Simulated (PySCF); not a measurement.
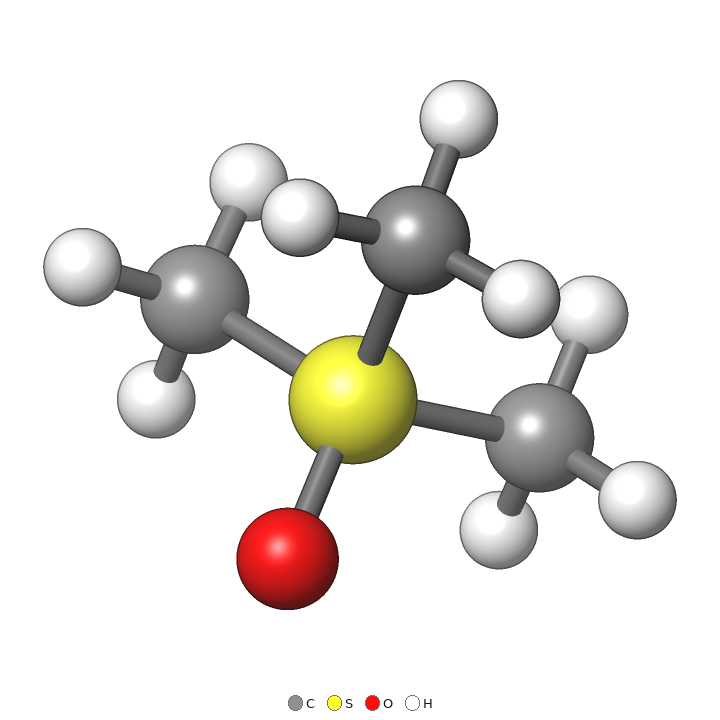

State: charge +1, singlet. The computed structure is the end point of a PBE0-D3(BJ)/def2-SVP optimisation. No frequency run is at hand to confirm it as a minimum. Method: ωB97X-D/def2-SVPD in dichloromethane (IEF-PCM) (PySCF 2.14.0). Excitations: vertical, linear response.

What does the calculation give?

The species is C3H9OS(+) (`C[S+](C)(C)=O`).
- HOMO energy (Kohn–Sham orbital): −12.18 eV
- LUMO energy (Kohn–Sham orbital): 1.24 eV
- HOMO–LUMO gap: 13.43 eV
- mean static polarisability: 72.5 bohr³
- lowest vertical singlet excitation: 8.16 eV
- its oscillator strength: 0.010
- brightest of the 6 lowest singlets: 9.26 eV
- its oscillator strength: 0.05

The TDDFT wB97X-D/def2-SVPD run behind this (14 atoms in its input) took 52 s (wall time) on one thread (processor not recorded).
